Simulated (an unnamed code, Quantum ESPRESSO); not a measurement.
# Thickness dependence of 1T-ZrSe2, part 6 of 8

Wanted: polarisability and band edges of 1T-ZrSe2, layer by layer.

Quantum ESPRESSO 7.5; plane-wave DFT, LDA, GBRV ultrasoft pseudopotentials; geometry by the unnamed code with PAW datasets.

So far. Step 13 (Potential by pp.x, 2 layers): The slope in the vacuum is 0.100 eV/Å for an applied 0.10 V/Å, as it should be. Step 14 (Bands along a path, 2 layers: no field): Along this path the valence top lies at Γ and the conduction bottom at M.

### Step 16. Relaxation with the unnamed code, 3 layers

Level of this step: plane-wave DFT, PBE-D3(BJ), unnamed-code PAW (unnamed code).

System of this step: 1T-ZrSe2, 3 layers, AA stacking. The cell holds 9 atoms: 6 Se and 3 Zr. Its edges and angles: a = 3.800 Å, b = 3.800 Å, c = 33.990 Å, α = 90.0°, β = 90.0°, γ = 120.0°. It derives from ZrSe2. Vacuum lies along c.

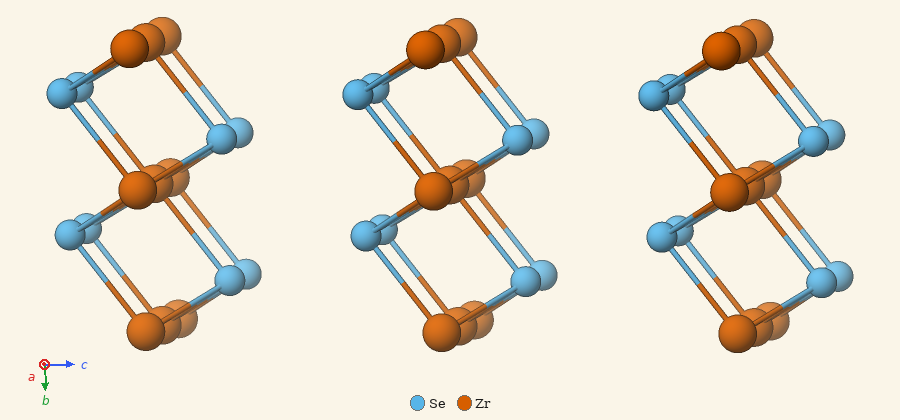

The cell of this step (selenium blue, zirconium orange). 2×2×1 cells are drawn. Some periodic images of atoms are drawn too.

The input, input.yaml:

```yaml
crystal:
  lattice:
    - [3.8, 0.0, 0.0]
    - [-1.9, 3.2908965344, 0.0]
    - [0.0, 0.0, 33.9900384985]
  atoms:
    - { symbol: Se, position: [0.6666666667, 0.3333333333, 0.2500732678] }
    - { symbol: Zr, position: [0.0, 0.0, 0.3010197556] }
    - { symbol: Se, position: [0.3333333333, 0.6666666667, 0.3519662435] }
    - { symbol: Se, position: [0.6666666667, 0.3333333333, 0.4490535122] }
    - { symbol: Zr, position: [0.0, 0.0, 0.5] }
    - { symbol: Se, position: [0.3333333333, 0.6666666667, 0.5509464878] }
    - { symbol: Se, position: [0.6666666667, 0.3333333333, 0.6480337565] }
    - { symbol: Zr, position: [0.0, 0.0, 0.6989802444] }
    - { symbol: Se, position: [0.3333333333, 0.6666666667, 0.7499267322] }
kpoints:
  mp_grid: { grid: [6, 6, 1] }
hamiltonian:
  xc: pbe
  dispersion: d3bj
scf:
  occupations: { method: fermi_dirac, width: 0.05 }
  convergence: { dr2_threshold: 1.0e-08 }
efield:
  axis: 3
  dipole_correction: true
  ramp_position: 0.97
  ramp_width: 0.04
relax:
  f_tol: 0.01
  cell: { fix: [c, alpha, beta] }
output:
  write_potential: true
  write_density: true
  volumetric_format: npy
```

Started as:

```sh
$ dft run input.yaml --threads 4 --pin off --max-ram 8192MiB --backend cpu --events-out ev --progress --plain --runs-dir out
```

Numbers of over 12 decimals in the logs are rounded to 6 here.

What it wrote:

```text
[...]
Crystal: 9 atoms, lattice volume = 425.059 Å³
Basis set: ecut = 420 eV, 8285 PW (Γ), exchange–correlation on 54×54×480 points (8 copies of the dense FFT grid, shifted against one another)
Bands: 80, of which v1, the nominal top of the filled ones, is band 66 counted from 1 (65 counted from 0)
Symmetry: 6 space group operations
k-points: 7 of 36 (time reversal used)
[...]
SCF iter   1: F=—  HF=-45380.377827 eV  |F-HF|=—  |Δ(HF+E_count)|=         —  Δρ=1.01e-3  dr2=1.73e-2  ethr=1.77e-3  p=0.000 e·Å  D=1.53e-5 V/Å  ΔV_dip=-0.00 eV  dr2_dipole=1.68e-6  V_vac-E_F(+/−)=5.33/5.33 eV  ⟨swp⟩=6.3  Hψ=2083  notcnv=0  defer=8
[...]
SCF iter   7: F=-45380.377584 eV  HF=-45380.377584 eV  |F-HF|=8.20e-8  |Δ(HF+E_count)|=   1.33e-7  Δρ=1.60e-6  dr2=7.70e-9  ethr=7.58e-12  p=0.000 e·Å  D=4.64e-7 V/Å  ΔV_dip=-0.00 eV  dr2_dipole=2.48e-13  V_vac-E_F(+/−)=5.43/5.43 eV  ⟨swp⟩=7.7  Hψ=3796  notcnv=0
SCF 1 converged in 7 iterations: F = -45380.377584 eV  dr2 = 7.70e-9
[...]
relax step   1: F+E_penalty+E_count = -45380.37758407 eV  Δ(F+E_penalty+E_count) = +0.000e0 eV  max|allowed force component| = 1.414e0 eV/Å  Δτ_max = 0.0000 Å  P = -4.268 GPa  Ω = 425.059 Å³  fix = [c, alpha, beta]  reactions: c -6.020 GPa  (7 SCF iters, accepted)
Crystal: 9 atoms, lattice volume = 411.558 Å³
Basis set: ecut = 420 eV, 8069 PW (Γ), exchange–correlation on 54×54×480 points (8 copies of the dense FFT grid, shifted against one another)
[...]
SCF iter  12: F=-45380.977273 eV  HF=-45380.977273 eV  |F-HF|=3.59e-9  |Δ(HF+E_count)|=   3.50e-8  Δρ=9.07e-7  dr2=3.67e-9  ethr=7.58e-12  p=0.000 e·Å  D=3.77e-7 V/Å  ΔV_dip=-0.00 eV  dr2_dipole=7.84e-11  V_vac-E_F(+/−)=5.33/5.33 eV  ⟨swp⟩=8.7  Hψ=3307  notcnv=0
SCF 2 converged in 12 iterations: F = -45380.977273 eV  dr2 = 3.67e-9
relax step   2: F+E_penalty+E_count = -45380.97727306 eV  Δ(F+E_penalty+E_count) = -5.997e-1 eV  max|allowed force component| = 6.218e-1 eV/Å  Δτ_max = 0.1948 Å  P = +1.269 GPa  Ω = 411.558 Å³  energy of the carried Pulay correction = +6.193e-4 eV  fix = [c, alpha, beta]  reactions: c +1.228 GPa  (12 SCF iters, accepted)
Crystal: 9 atoms, lattice volume = 413.967 Å³
Basis set: ecut = 420 eV, 8117 PW (Γ), exchange–correlation on 54×54×480 points (8 copies of the dense FFT grid, shifted against one another)
[...]
SCF iter   9: F=-45381.107493 eV  HF=-45381.107493 eV  |F-HF|=1.70e-9  |Δ(HF+E_count)|=   7.42e-9  Δρ=9.87e-7  dr2=9.02e-9  ethr=7.58e-12  p=0.000 e·Å  D=9.20e-7 V/Å  ΔV_dip=-0.00 eV  dr2_dipole=1.93e-9  V_vac-E_F(+/−)=5.36/5.36 eV  ⟨swp⟩=8.0  Hψ=3684  notcnv=0
SCF 3 converged in 9 iterations: F = -45381.107493 eV  dr2 = 9.02e-9
relax step   3: F+E_penalty+E_count = -45381.10749320 eV  Δ(F+E_penalty+E_count) = -1.302e-1 eV  max|allowed force component| = 1.072e-1 eV/Å  Δτ_max = 0.1918 Å  P = -0.472 GPa  Ω = 413.967 Å³  energy of the carried Pulay correction = +5.074e-4 eV  fix = [c, alpha, beta]  reactions: c -0.994 GPa  (9 SCF iters, accepted)
[...]
relax step   4: F+E_penalty+E_count = -45381.16105275 eV  Δ(F+E_penalty+E_count) = -5.356e-2 eV  max|allowed force component| = 1.333e-1 eV/Å  Δτ_max = 0.2000 Å  P = -0.294 GPa  Ω = 414.188 Å³  energy of the carried Pulay correction = +4.971e-4 eV  fix = [c, alpha, beta]  reactions: c -0.661 GPa  (10 SCF iters, accepted)
[...]
relax step   5: F+E_penalty+E_count = -45381.20585761 eV  Δ(F+E_penalty+E_count) = -4.480e-2 eV  max|allowed force component| = 8.706e-2 eV/Å  Δτ_max = 0.1916 Å  P = -0.163 GPa  Ω = 412.194 Å³  energy of the carried Pulay correction = +5.897e-4 eV  fix = [c, alpha, beta]  reactions: c -0.530 GPa  (10 SCF iters, accepted)
[...]
relax step   6: F+E_penalty+E_count = -45381.22665116 eV  Δ(F+E_penalty+E_count) = -2.079e-2 eV  max|allowed force component| = 2.891e-2 eV/Å  Δτ_max = 0.1947 Å  P = -0.058 GPa  Ω = 413.802 Å³  energy of the carried Pulay correction = +5.150e-4 eV  fix = [c, alpha, beta]  reactions: c -0.108 GPa  (10 SCF iters, accepted)
[...]
relax step   7: F+E_penalty+E_count = -45381.22688651 eV  Δ(F+E_penalty+E_count) = -2.354e-4 eV  max|allowed force component| = 1.279e-2 eV/Å  Δτ_max = 0.0184 Å  P = +0.017 GPa  Ω = 413.901 Å³  energy of the carried Pulay correction = +5.104e-4 eV  fix = [c, alpha, beta]  reactions: c +0.017 GPa  (8 SCF iters, accepted)
[...]
relax step   8: F+E_penalty+E_count = -45381.22690414 eV  Δ(F+E_penalty+E_count) = -1.762e-5 eV  max|allowed force component| = 2.085e-3 eV/Å  Δτ_max = 0.0033 Å  P = -0.002 GPa  Ω = 413.915 Å³  energy of the carried Pulay correction = +5.097e-4 eV  fix = [c, alpha, beta]  reactions: c -0.005 GPa  (6 SCF iters, accepted)
[...]
SCF iter   4: F=-45381.226325 eV  HF=-45381.226325 eV  |F-HF|=1.53e-9  |Δ(HF+E_count)|=   7.26e-9  Δρ=5.10e-7  dr2=1.86e-9  ethr=7.58e-12  p=0.000 e·Å  D=2.61e-6 V/Å  ΔV_dip=-0.00 eV  dr2_dipole=1.88e-12  V_vac-E_F(+/−)=5.38/5.38 eV  ⟨swp⟩=9.9  Hψ=3609  notcnv=0
SCF 9 converged in 4 iterations: F = -45381.226325 eV  dr2 = 1.86e-9
relax step   9: F+E_penalty+E_count = -45381.22632472 eV  Δ(F+E_penalty+E_count) = +5.794e-4 eV  max|allowed force component| = 2.000e-3 eV/Å  Δτ_max = 0.0000 Å  P = -0.001 GPa  Ω = 413.915 Å³  fix = [c, alpha, beta]  reactions: c -0.004 GPa  stress off target by 5.42e-4 GPa on what of the cell is left free  SCF on the basis re-selected at this cell (its energy is not comparable with the rows above)  (4 SCF iters)
[...]
SCF converged after 4 iterations
Free energy (F): -45381.226325 eV
[...]
Internal energy: -45381.220819 eV  (E = F + TS)
E sigma→0 (E₀):  -45381.223572 eV
Entropy (-TS):   -0.005506 eV (-0.612 meV/atom)
Fermi energy:    2.600896 eV
Dipole field:    D = 0.000001 V/Å  (p = 0.000003 e·Å, saw-weighted, corrected)
Work function:   Φ+ = 5.3834 eV   Φ− = 5.3834 eV
[...]
--- Forces (eV/Å), atoms counted from 1 ---
  atom   1  Se    -0.00000000    -0.00000000     0.00040543
  atom   2  Zr     0.00000000     0.00000000    -0.00061972
  atom   3  Se     0.00000000     0.00000000    -0.00173590
  atom   4  Se    -0.00000000    -0.00000000     0.00199996
  atom   5  Zr    -0.00000000    -0.00000000     0.00056788
  atom   6  Se     0.00000000     0.00000000    -0.00024975
  atom   7  Se    -0.00000000    -0.00000000    -0.00019418
  atom   8  Zr    -0.00000000    -0.00000000     0.00002100
  atom   9  Se     0.00000000     0.00000000    -0.00019519
  max |Σ_I F_I| component: 4.64e-7 eV/Å
--- Stress (GPa, compression-positive) ---
        0.000542       0.000000       0.000000
       -0.000000       0.000542      -0.000000
        0.000000      -0.000000      -0.003917
  P = ⅓ Tr σ = -0.0009 GPa (-0.009 kbar)
--- Band table (eV; the first three rows and the last of 7) ---
  k-point 0: bands = [... 62 lower, 2.4190, 2.4190, 2.4909, 2.4909, 3.5225, 3.5225, 3.5437, 3.5437, ... 10 higher]
  k-point 1: bands = [... 62 lower, 1.7120, 1.7426, 1.8332, 2.1407, 3.4534, 3.4769, 3.4812, 4.2724, ... 10 higher]
  k-point 2: bands = [... 62 lower, 1.1812, 1.3487, 1.4632, 1.5908, 2.9390, 3.0197, 3.0754, 4.8529, ... 10 higher]
  k-point 6: bands = [... 62 lower, 0.3756, 0.3757, 0.3804, 0.6401, 4.3187, 4.3491, 4.3638, 4.6496, ... 10 higher]
--- Relaxed structure (8 steps of the walk, 8 accepted, 1 SCFs on fresh bases) ---
[...]
cell:  # Å, volume = 413.9154 Å³
    - [3.749856, 0.0, 0]
    - [-1.874928, 3.247471, 0]
    - [0, 0, 33.9900384985]
  atoms:
    - { symbol: Se, position: [0.666667, 0.333333, 0.275520] }
    - { symbol: Zr, position: [2.4567882284803352e-17, 0, 0.322445] }
    - { symbol: Se, position: [0.333333, 0.666667, 0.369260] }
    - { symbol: Se, position: [0.666667, 0.333333, 0.453156] }
    - { symbol: Zr, position: [0, 0, 0.499966] }
    - { symbol: Se, position: [0.333333, 0.666667, 0.546776] }
    - { symbol: Se, position: [0.666667, 0.333333, 0.630774] }
    - { symbol: Zr, position: [-2.4529162564264496e-17, 0, 0.677589] }
    - { symbol: Se, position: [0.333333, 0.666667, 0.724514] }
```

Elapsed: 63 s, on 4 threads of Arm Neoverse V1, shared host; peak memory 1 GiB; 4.1 min of CPU time.

The steps of the relaxation:

| step | energy less that of the first step (eV) | largest force component (eV/Å) | pressure (GPa) | volume (Å³) |
| --- | --- | --- | --- | --- |
| 1 | 0.0000 | 1.4138 | -4.27 | 425.06 |
| 2 | -0.5997 | 0.6218 | 1.27 | 411.56 |
| 3 | -0.7299 | 0.1072 | -0.47 | 413.97 |
| 4 | -0.7835 | 0.1333 | -0.29 | 414.19 |
| 5 | -0.8283 | 0.0871 | -0.16 | 412.19 |
| 6 | -0.8491 | 0.0289 | -0.06 | 413.80 |
| 7 | -0.8493 | 0.0128 | 0.02 | 413.90 |
| 8 | -0.8493 | 0.0021 | 0.00 | 413.92 |
| 9* | -0.8487 | 0.0020 | 0.00 | 413.92 |

Relaxation steps marked * repeat the geometry before them on a plane-wave basis chosen anew for their cell, so energy and pressure can jump there.

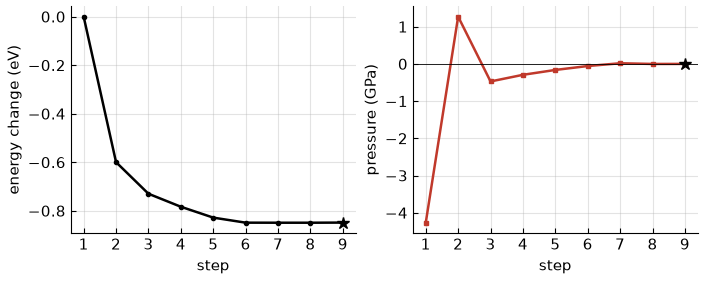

Energy and pressure along the relaxation. Stars mark steps on a basis chosen anew.

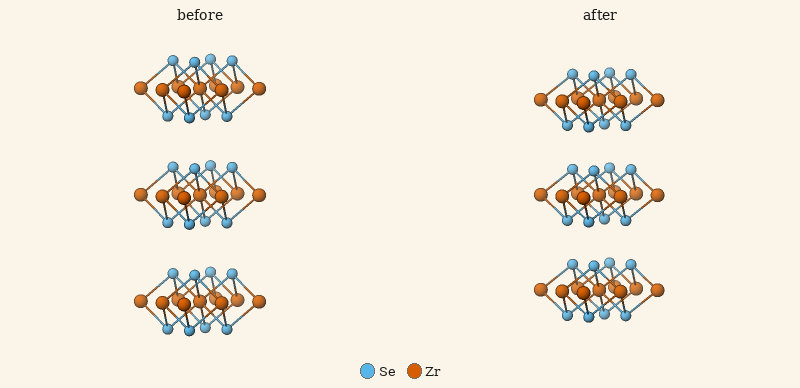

The structure before and after the relaxation, drawn at the same scale.

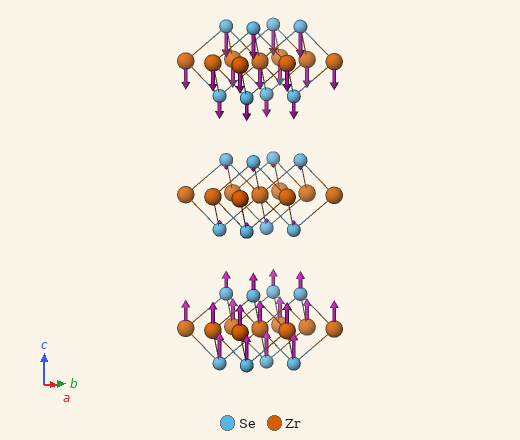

Displacements in the relaxation, exaggerated, measured against the changing cell; the longest in the cell stands for 0.86 Å. 2×2×1 cells are drawn. Some periodic images of atoms are drawn too.

| cell as run | before | after | change |
| --- | --- | --- | --- |
| a (Å) | 3.800 | 3.750 | -1.3 % |
| b (Å) | 3.800 | 3.750 | -1.3 % |

The atoms that moved most (Å, along periodic axes as changes of fractional coordinates times the final cell, across vacuum about the mean position):

| atom | dx | dy | dz | length |
| --- | --- | --- | --- | --- |
| Se1 | 0.000 | 0.000 | 0.865 | 0.865 |
| Se9 | 0.000 | 0.000 | -0.864 | 0.864 |
| Zr2 | 0.000 | 0.000 | 0.728 | 0.728 |
| Zr8 | 0.000 | 0.000 | -0.727 | 0.727 |
| Se3 | 0.000 | 0.000 | 0.588 | 0.588 |
| Se7 | 0.000 | 0.000 | -0.587 | 0.587 |
| Se6 | 0.000 | 0.000 | -0.142 | 0.142 |
| Se4 | 0.000 | 0.000 | 0.139 | 0.139 |

This step gave:

- free energy: -45381.2263 eV
- energy at zero smearing: -45381.2236 eV
- smearing term TS: 0.005506 eV
- Fermi energy: 2.601 eV
- gap by band count: 0.2391 eV
- dipole along the normal: 3.04e-6 e·Å
- vacuum level at the upper face over a Fermi level inside the gap: 5.383 eV
- vacuum level at the lower face over a Fermi level inside the gap: 5.383 eV

### Step 17. Self-consistent run, 3 layers: no field

Level of this step: plane-wave DFT, LDA, GBRV ultrasoft pseudopotentials (Quantum ESPRESSO 7.5).

The input, n3.f0.in:

```
&control
  prefix = 'n3.f0'
  outdir = './out'
  pseudo_dir = './pseudo'
  calculation = 'scf'
  tprnfor = .true.
  tefield = .true.
  dipfield = .true.
/
&system
  ibrav = 0
  nat = 9
  ntyp = 2
  ecutwfc = 40
  ecutrho = 200
  occupations = 'smearing'
  smearing = 'fd'
  degauss = 0.004
  edir = 3
  emaxpos = 0.97
  eopreg = 0.04
  eamp = 0.0
  nbnd = 40
/
&electrons
  conv_thr = 1e-09
  mixing_beta = 0.4
  electron_maxstep = 120
  mixing_mode = 'plain'
/
ATOMIC_SPECIES
  Se  78.9710  se_lda_v1.uspp.F.UPF
  Zr  91.2240  zr_lda_v1.uspp.F.UPF
CELL_PARAMETERS angstrom
  3.74985633072178 0.00000000000000 -0.00000000000000
  -1.87492816536089 3.24747084294697 0.00000000000000
  -0.00000000000000 -0.00000000000000 33.99003849850000
ATOMIC_POSITIONS crystal
  Se  0.666666666667 0.333333333333 0.275519734785
  Zr  0.000000000000 0.000000000000 0.322444717810
  Se  0.333333333333 0.666666666667 0.369260265038
  Se  0.666666666667 0.333333333333 0.453156484934
  Zr  -0.000000000000 0.000000000000 0.499966261222
  Se  0.333333333333 0.666666666667 0.546775842748
  Se  0.666666666667 0.333333333333 0.630774056319
  Zr  -0.000000000000 0.000000000000 0.677589048574
  Se  0.333333333333 0.666666666667 0.724513588572
K_POINTS automatic
  6 6 1 0 0 0
```

Started as:

```sh
$ OMP_NUM_THREADS=1 mpirun -n 4 pw.x -nk 2 -in n3.f0.in > n3.f0.out
```

What it wrote:

```text
[banner, memory and clock lines left out]
Program PWSCF v.7.5 starts
[...]
number of electrons       =        72.00
     number of Kohn-Sham states=           40
     kinetic-energy cutoff     =      40.0000  Ry
     charge density cutoff     =     200.0000  Ry
[...]
number of k points=    20  Fermi-Dirac smearing, width (Ry)=  0.0040
[...]
Dense  grid:   133249 G-vectors     FFT dimensions: (  32,  32, 300)
[...]
negative rho (up, down):  1.795E-01 0.000E+00
[...]
Starting wfcs are   63 randomized atomic wfcs
[...]
negative rho (up, down):  1.817E-01 0.000E+00
[...]
estimated scf accuracy    <       0.33589055 Ry
[...]
negative rho (up, down):  1.833E-01 0.000E+00
[...]
estimated scf accuracy    <       0.06336217 Ry
[...]
negative rho (up, down):  1.843E-01 0.000E+00
[...]
estimated scf accuracy    <       0.01610261 Ry
[...]
negative rho (up, down):  1.844E-01 0.000E+00
[...]
estimated scf accuracy    <       0.32150800 Ry
[...]
negative rho (up, down):  1.848E-01 0.000E+00
[...]
estimated scf accuracy    <       0.01581503 Ry
[...]
negative rho (up, down):  1.852E-01 0.000E+00
[...]
estimated scf accuracy    <       0.02920474 Ry
[...]
negative rho (up, down):  1.853E-01 0.000E+00
[...]
estimated scf accuracy    <       0.00099876 Ry
[...]
negative rho (up, down):  1.853E-01 0.000E+00
[...]
estimated scf accuracy    <       0.00026484 Ry
[...]
negative rho (up, down):  1.853E-01 0.000E+00
[...]
estimated scf accuracy    <       0.00011678 Ry
[...]
negative rho (up, down):  1.853E-01 0.000E+00
[...]
estimated scf accuracy    <       0.00001190 Ry
[...]
negative rho (up, down):  1.853E-01 0.000E+00
[...]
estimated scf accuracy    <       0.00000248 Ry
[...]
negative rho (up, down):  1.853E-01 0.000E+00
[...]
estimated scf accuracy    <       0.00000051 Ry
[...]
negative rho (up, down):  1.853E-01 0.000E+00
[...]
estimated scf accuracy    <       0.00000027 Ry
[...]
negative rho (up, down):  1.853E-01 0.000E+00
[...]
estimated scf accuracy    <       0.00000023 Ry
[...]
negative rho (up, down):  1.853E-01 0.000E+00
[...]
estimated scf accuracy    <       0.00000019 Ry
[...]
negative rho (up, down):  1.853E-01 0.000E+00
[...]
estimated scf accuracy    <       0.00000001 Ry
[...]
negative rho (up, down):  1.853E-01 0.000E+00
[...]
estimated scf accuracy    <          7.9E-09 Ry
[...]
negative rho (up, down):  1.853E-01 0.000E+00
[...]
Total length         61.6626 bohr
[...]
estimated scf accuracy    <          1.4E-09 Ry
[...]
negative rho (up, down):  1.853E-01 0.000E+00
[...]
Computed dipole along edir(3) :
        Dipole               -0.0001 Ry au,         -0.0001 Debye
        Dipole field         -0.0000 Ry au,
        Potential amp.        0.0000 Ry
        Total length         61.6626 bohr
[...]
the Fermi energy is     1.5120 ev
!    total energy              =    -557.88667855 Ry
     estimated scf accuracy    <          1.7E-10 Ry
     smearing contrib. (-TS)   =      -0.00081651 Ry
     internal energy E=F+TS    =    -557.88586204 Ry
[...]
one-electron contribution =   -3852.79219993 Ry
     hartree contribution      =    1935.95923156 Ry
     xc contribution           =    -228.88205776 Ry
     ewald contribution        =    1587.82916410 Ry
     electric field correction =       0.00000000 Ry
     convergence has been achieved in  19 iterations
     negative rho (up, down):  1.853E-01 0.000E+00
[...]
Total force =     0.034700     Total SCF correction =     0.000058
[...]
```

Numbers from this step:

* free energy: -7590.4349 eV
* energy at zero smearing: -7590.4294 eV
* Fermi energy: 1.512 eV
* dipole along the normal: -2.08e-5 e·Å
* valence top, on the run's zero: 1.444 eV
* conduction bottom, on the run's zero: 1.605 eV
* gap by band count: 0.1614 eV

### Step 18. Electrostatic potential, 3 layers

The input, n3.f0.pot.in:

```
&inputpp
  prefix = 'n3.f0'
  outdir = './out'
  filplot = 'n3.f0.pot.dat'
  plot_num = 11
/
```

Started as:

```sh
$ OMP_NUM_THREADS=1 mpirun -n 4 pp.x -in n3.f0.pot.in > n3.f0.pot.out
```

Numbers from this step:

```
slope of the potential above                                          : 1.45e-5 eV/Å
upper vacuum line continued to the top atoms, over the valence top    : 5.708 eV
slope of the potential below                                          : -1.01e-5 eV/Å
lower vacuum line continued to the bottom atoms, over the valence top : 5.707 eV
vacuum level at the upper face over the valence top of the mesh       : 5.708 eV
vacuum level at the lower face over the valence top of the mesh       : 5.707 eV
```

(Continued in part 7 of 8.)

[Logs are printed without paths, hosts, clocks, repeated set-up lines and the standing remarks that a program may print on its own settings, such as how far it seeks lower states.]

[Hosts, paths, dates, database ids (printed as entryN), source tags and the programs' standing remarks are cut or masked in the printed files.]

[Maps of the electrostatic potential energy from the unnamed code leave out the sawtooth potential of an applied field or a dipole correction, so their vacuum need not be flat; planar profiles and work functions include it.]
